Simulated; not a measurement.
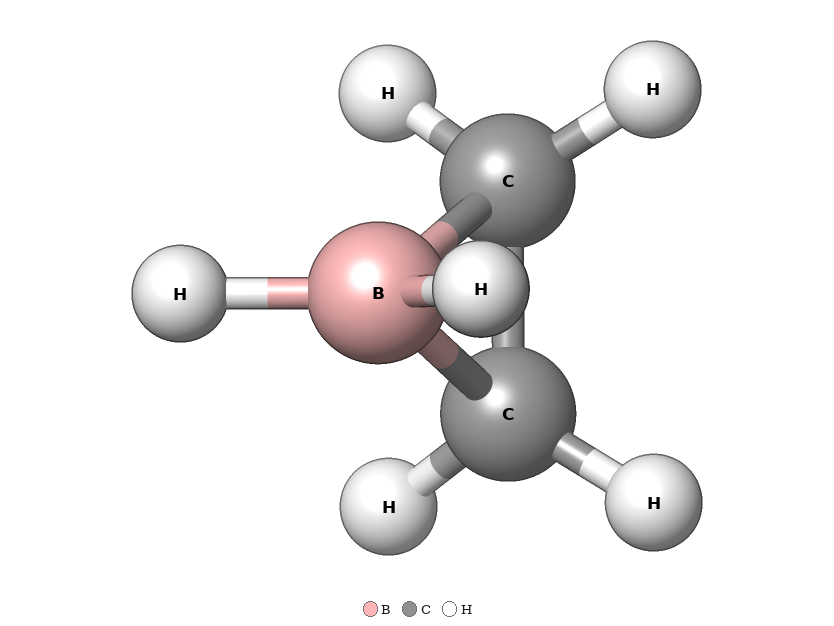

The species is neutral and a spin doublet. The computed structure is the end point of a PBE-D4/def2-SVP optimisation. No frequency run is at hand to confirm it as a minimum. Properties computed with UKS PBE-D4/def2-SVP.

Estimate the dipole moment.

1.87 D.

What is the ⟨S²⟩ of the determinant?

0.752.

Estimate the dispersion correction.

−11.0 kJ/mol.

Time and hardware: the run behind this (9 atoms in its input) took 19 s of wall time on 2 threads of Arm Neoverse V2. The host was shared with other jobs. The program was a development build.
